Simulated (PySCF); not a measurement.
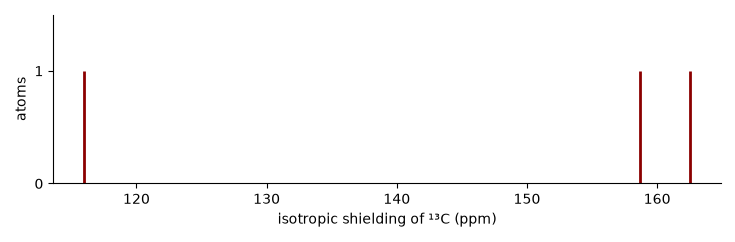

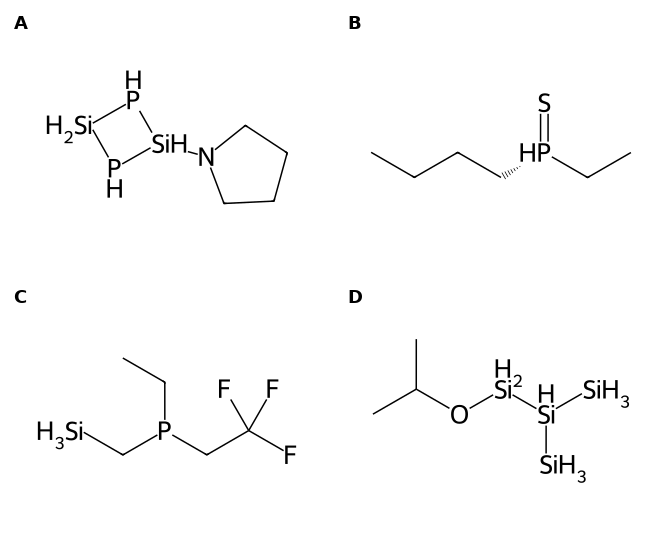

The sticks are computed shieldings of one of the molecules, for one fixed geometry (GFN2-xTB) with near-equal lines merged to their mean. Low shielding means a high chemical shift. Method: GIAO PBE0/pcSseg-1 NMR shielding, non-relativistic, gas phase (PySCF 2.14.0).

> Which molecule gives this pattern?

D, `CC(C)O[SiH2][SiH]([SiH3])[SiH3]`. Its 3 C atoms give lines at 115.9, 158.6, 162.6 ppm.

The geometry is semi-empirical. Around P, Si such bond lengths and angles can be off by a tenth of an ångström or more and by several degrees, and values that hang on the shape move with them.

Time and hardware: 4 timed runs behind this (PBE0/pcSseg-1 NMR shielding; inputs of 22 to 24 atoms) took 53 to 75 s of wall time each, on one thread (processor not recorded).
